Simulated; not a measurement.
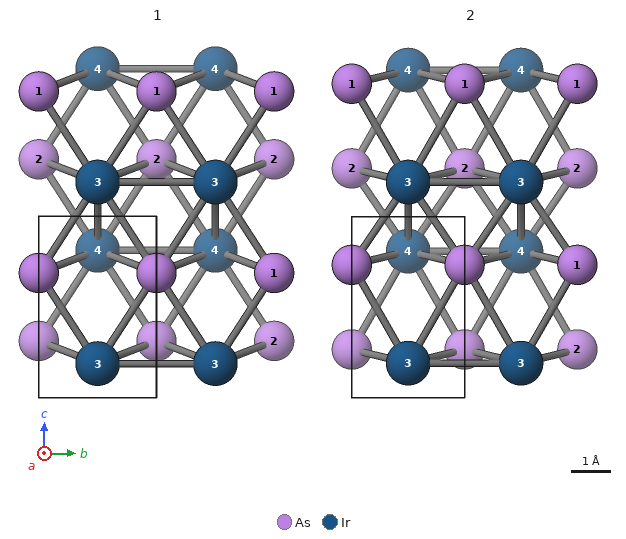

Two geometries of a crystal of AsIr (built on the AuCd (B19)_51 type) (coarse preliminary run), drawn at one scale. One is the start of a relaxation, the other its converged end. The picture is a ball-and-stick view of the cell of the calculation, repeated 1 × 2 × 2 with one cell outlined, seen along the a axis.

Level of theory: DFT PBE, scalar-relativistic, plane waves, PAW. Settings: plane-wave cutoff 420 eV; k-point mesh 4 × 6 × 4; occupations gaussian; smearing width 0.1 eV; no spin polarisation; cell and atoms relaxed; force threshold 0.04 eV/Å; at most 70 steps.

### Which of the two is the end point?

Structure 2 is the relaxed one. Case: AuCd (B19) type (Pmma, No. 51). The largest moves relative to the cell, 0.22 Å, are those of As1 and As2. As1 goes along +c. By element the largest moves are As 0.22 Å, Ir 0.01 Å. The volume changes by −7.7 %, with a 4.667 → 4.506 Å (−3.4 %), b 3.088 → 2.960 Å (−4.2 %), c 4.765 → 4.752 Å (−0.3 %). Some distances before and after: As1–Ir3 2.843 → 2.629 Å, As1–Ir4 2.861 → 2.719 Å, As1–Ir3 (another image) 2.835 → 2.974 Å, Ir3–Ir3 3.088 → 2.960 Å. The space group stays Pmma (No. 51). After 5 accepted moves (6 points after the start) the energy has fallen by 147 meV per atom. Largest force component: 1.1 eV/Å at the start, 0.017 eV/Å at the end. Pressure: −14.06 GPa at the start and −0.13 GPa at the end. The SCF was repeated once at an unchanged geometry on a basis and grid sized afresh for the cell, which shifted the energy by 0.5 meV per atom at most.

Timing: the PBE cell relaxation behind this (4 atoms in its input) took 34 s on one thread of Intel Xeon Platinum 8488C (Sapphire Rapids), with a peak memory of 0.43 GiB. Command: `dft run input.yaml --threads 1 --pin off --max-ram 2560MiB --backend cpu --events-out ev --progress --plain --runs-dir out`. The host was shared with other jobs. The program was a development build.
